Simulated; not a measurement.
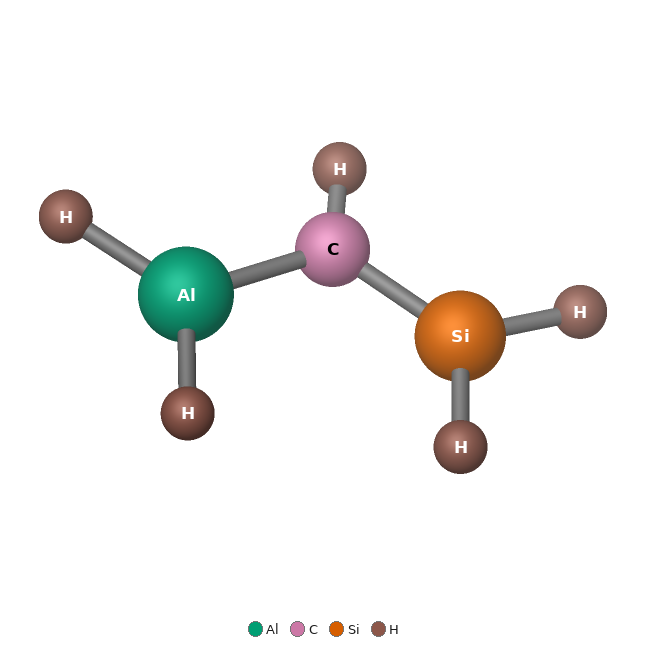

The geometry was computed by an optimisation with PBE-D4/def2-SVP. No frequency run is at hand to confirm it as a minimum. Properties computed with RKS PBE-D4/def2-SVP.

Predict the main results.

The species is CH₅AlSi.
- dipole moment: 1.85 D
- dispersion correction: −15.6 kJ/mol

Run time: the run behind this (8 atoms in its input) took 12 s of wall time on 2 threads of Arm Neoverse V2. The host was shared with other jobs. The program was a development build.
